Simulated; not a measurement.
Molecular dynamics, with input and output: C$_{2}$H$_{8}$FGaS (part 3 of 3)

Continued. System: C$_{2}$H$_{8}$FGaS, SMILES [CH3][Ga-]([CH3])([F])[SH2+]. Method: RKS revPBE-d3bjatm/def2-SVP. The geometry comes from this level: PBE0-D4/def2-TZVP.

Trajectory as extended XYZ, continued:
```
13
Properties=species:S:1:pos:R:3:forces:R:3 step=32 time_fs=16.0 energy=-68115.14624 temperature=471.0
C    -1.5248   -1.0120    0.6268   -1.2230  -1.0746  -0.8278
Ga   -0.0583   -0.1352   -0.3756   -0.2215   1.6198  -1.3540
C     1.8692   -0.3112   -1.0573   -0.2159  -2.2419  -0.8020
F    -0.9085    1.1430   -1.5456    0.6293  -1.1500   0.7603
S     0.2421    1.8237    1.2186   -1.1047   1.6204   1.1292
H    -1.2791   -1.6301    1.5534   -0.2927   0.5826  -0.8384
H    -2.4311   -0.3215    0.7624    1.1746  -0.4018   0.2022
H    -1.9297   -1.7076   -0.2129    0.4620   0.3311   1.1831
H     1.8282   -1.2329   -1.8133   -0.0498   1.6484   0.9416
H     2.6164   -0.7220   -0.3056   -0.4656   0.8192  -0.3406
H     2.2127    0.5919   -1.6410   -0.1750  -0.5280   0.5813
H    -0.3448    2.9435    0.5720    0.4823  -1.1667   0.3456
H    -0.8263    1.7593    2.1657    1.0000  -0.0584  -0.9805
13
Properties=species:S:1:pos:R:3:forces:R:3 step=34 time_fs=17.0 energy=-68115.16718 temperature=485.8
C    -1.5351   -1.0058    0.6271   -0.7219  -1.0881  -0.8230
Ga   -0.0559   -0.1353   -0.3733   -0.2998   1.5218  -1.3831
C     1.8678   -0.3079   -1.0633    0.4078  -1.5010  -0.4317
F    -0.9079    1.1405   -1.5467    0.6413  -1.1479   0.7706
S     0.2402    1.8190    1.2156   -1.2013   1.7282   1.1844
H    -1.2941   -1.6181    1.5503   -0.2437   0.4782  -0.6898
H    -2.4067   -0.3081    0.7640    0.7011  -0.0134   0.3085
H    -1.9652   -1.6853   -0.1936    0.4460   0.1163   0.9179
H     1.8632   -1.2035   -1.7973   -0.2451   1.0850   0.4389
H     2.6469   -0.7203   -0.3204   -0.7744   1.0321  -0.4821
H     2.2065    0.6113   -1.6605   -0.3033  -0.8891   0.8678
H    -0.3589    2.9488    0.5794    0.5345  -1.2911   0.4053
H    -0.8161    1.7439    2.1854    1.0588  -0.0309  -1.0836
13
Properties=species:S:1:pos:R:3:forces:R:3 step=35 time_fs=17.5 energy=-68115.19082 temperature=502.3
C    -1.5405   -1.0031    0.6271   -0.3818  -1.0552  -0.8276
Ga   -0.0548   -0.1352   -0.3723   -0.3353   1.4644  -1.3968
C     1.8672   -0.3068   -1.0664    0.6076  -1.0261  -0.1454
F    -0.9075    1.1390   -1.5471    0.6452  -1.1429   0.7742
S     0.2390    1.8168    1.2142   -1.1480   1.7143   1.1911
H    -1.3025   -1.6103    1.5461   -0.1932   0.3783  -0.5368
H    -2.3916   -0.3017    0.7659    0.3989   0.2437   0.3672
H    -1.9814   -1.6736   -0.1804    0.3883  -0.0421   0.7088
H     1.8799   -1.1846   -1.7874   -0.3280   0.6541   0.0733
H     2.6596   -0.7159   -0.3295   -0.8622   1.0882  -0.4778
H     2.2024    0.6180   -1.6672   -0.3371  -0.9740   0.9494
H    -0.3641    2.9469    0.5846    0.5237  -1.2812   0.3945
H    -0.8073    1.7360    2.1914    1.0218  -0.0215  -1.0741
13
Properties=species:S:1:pos:R:3:forces:R:3 step=37 time_fs=18.5 energy=-68115.22455 temperature=526.2
C    -1.5515   -0.9982    0.6264    0.3735  -0.8716  -0.8402
Ga   -0.0525   -0.1350   -0.3703   -0.3967   1.3328  -1.4275
C     1.8665   -0.3050   -1.0727    0.7494   0.0817   0.6208
F    -0.9064    1.1356   -1.5476    0.6493  -1.1251   0.7786
S     0.2365    1.8129    1.2118   -0.8375   1.5524   1.1525
H    -1.3205   -1.5923    1.5344   -0.0494   0.1009  -0.0988
H    -2.3594   -0.2865    0.7723   -0.2232   0.7989   0.4791
H    -2.0111   -1.6510   -0.1496    0.1719  -0.4329   0.1721
H     1.9109   -1.1432   -1.7681   -0.4362  -0.4596  -0.8516
H     2.6787   -0.6992   -0.3509   -0.8969   1.0992  -0.3346
H     2.1916    0.6244   -1.6738   -0.3467  -0.9462   0.9809
H    -0.3708    2.9340    0.5976    0.4245  -1.1155   0.2946
H    -0.7824    1.7202    2.1959    0.8178  -0.0149  -0.9260
13
Properties=species:S:1:pos:R:3:forces:R:3 step=38 time_fs=19.0 energy=-68115.22564 temperature=527.5
C    -1.5569   -0.9960    0.6258    0.7186  -0.6998  -0.8425
Ga   -0.0514   -0.1348   -0.3694   -0.4223   1.2594  -1.4455
C     1.8663   -0.3041   -1.0757    0.6865   0.6279   1.0423
F    -0.9057    1.1337   -1.5477    0.6498  -1.1126   0.7794
S     0.2351    1.8111    1.2106   -0.5780   1.4047   1.1032
H    -1.3298   -1.5827    1.5279    0.0365  -0.0615   0.1633
H    -2.3437   -0.2763    0.7772   -0.4760   1.0359   0.5198
H    -2.0252   -1.6410   -0.1332    0.0227  -0.6413  -0.1254
H     1.9249   -1.1234   -1.7609   -0.4553  -1.0570  -1.3427
H     2.6850   -0.6869   -0.3630   -0.8431   1.0556  -0.2037
H     2.1850    0.6241   -1.6736   -0.3242  -0.8336   0.9291
H    -0.3725    2.9234    0.6053    0.3338  -0.9581   0.2059
H    -0.7668    1.7122    2.1947    0.6509  -0.0194  -0.7833
13
Properties=species:S:1:pos:R:3:forces:R:3 step=40 time_fs=20.0 energy=-68115.21844 temperature=523.9
C    -1.5673   -0.9920    0.6242    1.1465  -0.1819  -0.8227
Ga   -0.0492   -0.1343   -0.3677   -0.4650   1.1018  -1.4864
C     1.8664   -0.3019   -1.0810    0.3293   1.2988   1.6512
F    -0.9041    1.1294   -1.5476    0.6480  -1.0811   0.7778
S     0.2323    1.8078    1.2087    0.1454   0.9843   0.9375
H    -1.3480   -1.5644    1.5167    0.2064  -0.3699   0.6744
H    -2.3161   -0.2482    0.7908   -0.7061   1.2479   0.5308
H    -2.0536   -1.6260   -0.1021   -0.2921  -0.9850  -0.6545
H     1.9496   -1.0928   -1.7572   -0.4470  -1.9307  -2.0477
H     2.6918   -0.6548   -0.3882   -0.5964   0.8764   0.1532
H     2.1695    0.6179   -1.6667   -0.2310  -0.4146   0.6888
H    -0.3739    2.8958    0.6218    0.0675  -0.4974  -0.0453
H    -0.7315    1.6961    2.1871    0.1944  -0.0486  -0.3571
13
Properties=species:S:1:pos:R:3:forces:R:3 step=41 time_fs=20.5 energy=-68115.22760 temperature=530.8
C    -1.5721   -0.9901    0.6231    1.1782   0.1300  -0.7933
Ga   -0.0481   -0.1339   -0.3669   -0.4835   1.0205  -1.5078
C     1.8665   -0.3004   -1.0832    0.0733   1.2613   1.7024
F    -0.9032    1.1271   -1.5474    0.6456  -1.0623   0.7749
S     0.2309    1.8063    1.2078    0.5950   0.7233   0.8230
H    -1.3564   -1.5564    1.5132    0.2752  -0.4829   0.8698
H    -2.3048   -0.2297    0.7995   -0.6585   1.1742   0.4887
H    -2.0687   -1.6218   -0.0886   -0.4169  -1.0717  -0.8276
H     1.9603   -1.0839   -1.7623   -0.4443  -2.0425  -2.1169
H     2.6929   -0.6355   -0.4004   -0.4105   0.7467   0.3657
H     2.1608    0.6131   -1.6606   -0.1652  -0.1174   0.5041
H    -0.3742    2.8799    0.6301   -0.1046  -0.2048  -0.2019
H    -0.7129    1.6879    2.1817   -0.0838  -0.0743  -0.0813
13
Properties=species:S:1:pos:R:3:forces:R:3 step=43 time_fs=21.5 energy=-68115.27307 temperature=562.7
C    -1.5811   -0.9861    0.6205    0.8911   0.6755  -0.6731
Ga   -0.0460   -0.1332   -0.3656   -0.5187   0.8589  -1.5471
C     1.8668   -0.2967   -1.0866   -0.4701   0.3950   1.2112
F    -0.9011    1.1220   -1.5468    0.6379  -1.0191   0.7636
S     0.2282    1.8034    1.2062    1.5696   0.1673   0.5581
H    -1.3712   -1.5440    1.5128    0.3479  -0.5556   1.0164
H    -2.2865   -0.1847    0.8202   -0.3197   0.6874   0.3081
H    -2.1021   -1.6213   -0.0676   -0.5017  -0.9861  -0.8895
H     1.9786   -1.0805   -1.7875   -0.4868  -1.5329  -1.5884
H     2.6927   -0.5919   -0.4219    0.0361   0.4374   0.8037
H     2.1425    0.6034   -1.6453   -0.0200   0.5821   0.0450
H    -0.3759    2.8474    0.6448   -0.4937   0.4340  -0.5395
H    -0.6769    1.6709    2.1711   -0.6720  -0.1439   0.5314
13
Properties=species:S:1:pos:R:3:forces:R:3 step=44 time_fs=22.0 energy=-68115.29035 temperature=575.0
C    -1.5854   -0.9839    0.6189    0.6287   0.8354  -0.5724
Ga   -0.0450   -0.1328   -0.3649   -0.5367   0.7806  -1.5629
C     1.8669   -0.2947   -1.0879   -0.7074  -0.2718   0.7668
F    -0.8999    1.1193   -1.5463    0.6323  -0.9947   0.7545
S     0.2271    1.8020    1.2055    2.0226  -0.0836   0.4301
H    -1.3774   -1.5398    1.5162    0.3466  -0.5047   0.9442
H    -2.2787   -0.1593    0.8318   -0.0970   0.3344   0.1832
H    -2.1206   -1.6246   -0.0604   -0.4441  -0.8119  -0.7791
H     1.9861   -1.0848   -1.8062   -0.5261  -1.0372  -1.0904
H     2.6924   -0.5683   -0.4299    0.2580   0.2776   0.9953
H     2.1332    0.6002   -1.6372    0.0428   0.9277  -0.1945
H    -0.3783    2.8323    0.6504   -0.6838   0.7297  -0.6941
H    -0.6610    1.6619    2.1673   -0.9361  -0.1817   0.8193
13
Properties=species:S:1:pos:R:3:forces:R:3 step=46 time_fs=23.0 energy=-68115.28390 temperature=571.8
C    -1.5935   -0.9791    0.6156    0.0482   0.8660  -0.2799
Ga   -0.0430   -0.1319   -0.3639   -0.5755   0.6306  -1.5827
C     1.8665   -0.2910   -1.0901   -0.9791  -1.5050  -0.1678
F    -0.8973    1.1134   -1.5450    0.6166  -0.9401   0.7283
S     0.2252    1.7991    1.2041    2.6332  -0.4011   0.2577
H    -1.3873   -1.5347    1.5294    0.2816  -0.2640   0.5515
H    -2.2634   -0.1072    0.8561    0.2981  -0.4049  -0.0873
H    -2.1605   -1.6366   -0.0510   -0.1656  -0.2881  -0.3792
H     1.9971   -1.0995   -1.8501   -0.5912   0.0127  -0.0018
H     2.6942   -0.5194   -0.4386    0.5642   0.0041   1.2195
H     2.1150    0.6011   -1.6229    0.1000   1.4098  -0.5667
H    -0.3884    2.8079    0.6564   -0.9619   1.1162  -0.8909
H    -0.6363    1.6425    2.1662   -1.2685  -0.2361   1.1995
13
Properties=species:S:1:pos:R:3:forces:R:3 step=47 time_fs=23.5 energy=-68115.26856 temperature=561.9
C    -1.5975   -0.9764    0.6138   -0.2088   0.7641  -0.0970
Ga   -0.0421   -0.1314   -0.3634   -0.5967   0.5586  -1.5856
C     1.8660   -0.2895   -1.0912   -0.9650  -1.8973  -0.5603
F    -0.8959    1.1103   -1.5442    0.6060  -0.9098   0.7108
S     0.2246    1.7977    1.2034    2.7148  -0.4286   0.2383
H    -1.3912   -1.5333    1.5383    0.2306  -0.1061   0.2797
H    -2.2549   -0.0821    0.8680    0.4345  -0.7326  -0.2151
H    -2.1813   -1.6439   -0.0479    0.0181   0.0074  -0.1483
H     2.0005   -1.1074   -1.8728   -0.6021   0.4535   0.4786
H     2.6970   -0.4948   -0.4387    0.5982  -0.0946   1.2168
H     2.1062    0.6064   -1.6175    0.0810   1.4706  -0.6514
H    -0.3968    2.7996    0.6563   -1.0145   1.1552  -0.9049
H    -0.6283    1.6320    2.1698   -1.2960  -0.2405   1.2382
13
Properties=species:S:1:pos:R:3:forces:R:3 step=49 time_fs=24.5 energy=-68115.24678 temperature=547.7
C    -1.6057   -0.9706    0.6102   -0.5663   0.4489   0.2924
Ga   -0.0402   -0.1304   -0.3627   -0.6418   0.4182  -1.5756
C     1.8645   -0.2878   -1.0939   -0.6115  -2.0656  -1.0974
F    -0.8929    1.1038   -1.5424    0.5780  -0.8425   0.6665
S     0.2239    1.7946    1.2022    2.3851  -0.2118   0.3471
H    -1.3975   -1.5308    1.5574    0.1250   0.2009  -0.2765
H    -2.2345   -0.0378    0.8902    0.5589  -1.2225  -0.4269
H    -2.2222   -1.6579   -0.0423    0.3788   0.5471   0.2570
H     2.0030   -1.1191   -1.9137   -0.5723   1.0676   1.1976
H     2.7066   -0.4464   -0.4303    0.3853  -0.2181   0.9587
H     2.0891    0.6274   -1.6116   -0.0445   1.1666  -0.5777
H    -0.4208    2.7909    0.6497   -0.9098   0.8979  -0.7467
H    -0.6216    1.6092    2.1857   -1.0649  -0.1867   0.9813
13
Properties=species:S:1:pos:R:3:forces:R:3 step=50 time_fs=25.0 energy=-68115.24242 temperature=545.0
C    -1.6100   -0.9675    0.6084   -0.6527   0.2782   0.4751
Ga   -0.0393   -0.1298   -0.3624   -0.6646   0.3485  -1.5628
C     1.8635   -0.2876   -1.0955   -0.3169  -1.8706  -1.2361
F    -0.8913    1.1003   -1.5414    0.5602  -0.8052   0.6397
S     0.2238    1.7930    1.2016    2.0230  -0.0021   0.4583
H    -1.4002   -1.5291    1.5662    0.0805   0.3251  -0.5172
H    -2.2223   -0.0197    0.8998    0.5512  -1.3717  -0.5047
H    -2.2416   -1.6633   -0.0389    0.5281   0.7614   0.4048
H     2.0022   -1.1214   -1.9303   -0.5350   1.2439   1.4316
H     2.7130   -0.4229   -0.4224    0.1658  -0.2576   0.7280
H     2.0804    0.6423   -1.6108   -0.1313   0.8426  -0.4448
H    -0.4362    2.7901    0.6436   -0.7659   0.6387  -0.5932
H    -0.6222    1.5971    2.1974   -0.8423  -0.1311   0.7212
```

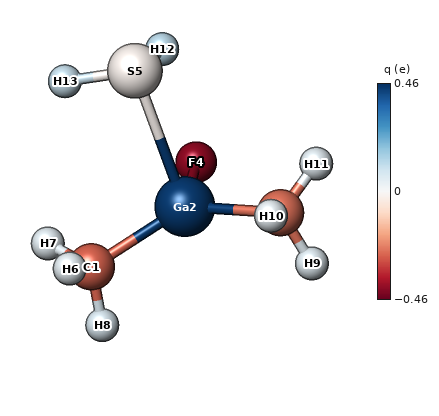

*Mulliken charges, as the colour of each atom (ball-and-stick view, seen at a tilt; atoms are numbered from 1 in the order of the input).*

By element: C −0.27 to −0.25, Ga +0.44, F −0.41, S −0.02 and H +0.03 to +0.12 e.

This output came from the following input.

The input:
```yaml
crystal:
  periodic: [false, false, false]
  atoms:
    - {symbol: C, position_ang: [-1.393292, -1.194456, 0.562163]}
    - {symbol: Ga, position_ang: [-0.094839, -0.103409, -0.430109]}
    - {symbol: C, position_ang: [1.762766, -0.456431, -0.958212]}
    - {symbol: F, position_ang: [-0.887654, 1.120574, -1.489730]}
    - {symbol: S, position_ang: [0.284108, 1.922114, 1.292459]}
    - {symbol: H, position_ang: [-0.986547, -1.532491, 1.517859]}
    - {symbol: H, position_ang: [-2.308520, -0.628872, 0.746462]}
    - {symbol: H, position_ang: [-1.660406, -2.082318, -0.016452]}
    - {symbol: H, position_ang: [1.790664, -1.212350, -1.747124]}
    - {symbol: H, position_ang: [2.355255, -0.826524, -0.118962]}
    - {symbol: H, position_ang: [2.230512, 0.449537, -1.347400]}
    - {symbol: H, position_ang: [-0.103925, 2.649366, 0.228329]}
    - {symbol: H, position_ang: [-0.967823, 1.860460, 1.775419]}
basis:
  gaussian: {orbitals: def2-SVP}
hamiltonian: {xc: {name: revPBE}, dispersion: d3bjatm}
md: {timestep: 0.5 fs, n_steps: 50, ensemble: nvt_nose_hoover, temperature: 1000, initial_velocities: maxwell_boltzmann, seed: 15}
```

Command:
```bash
dft run in.yaml --threads 8 --pin off --events-out ev --progress --plain --max-ram 18278MiB
```

Key numbers:

| quantity | value |
| --- | --- |
| outcome | finished |
| mean temperature over the second half | 540 K |
| trajectory | 50 steps, 25 fs |
| ensemble | nvt_nose_hoover |
| temperature in the input | 1000 K |
| time step | 0.5 fs |
| potential energy (last step) | −68115.2425 eV |
| mean-field energy (last step) | −68114.6108 eV |
| dispersion energy (last step) | −0.6317 eV |
| SCF solution under orbital rotations (last step) | stable |
| largest force (length of the vector) (last step) | 2.264 eV/Å |
| dipole moment (last step) | 3.92 D |
| hardware | 8 threads of Arm Neoverse V1, 23 GiB of memory available, shared host |
| wall time | 49 s (CPU time 5.8 min) |
| peak memory | 0.64 GiB |

Remarks:

So short a trajectory is not equilibrated. The mean temperature stays far from the 1000 K of the thermostat over the second half: the run isn't equilibrated.
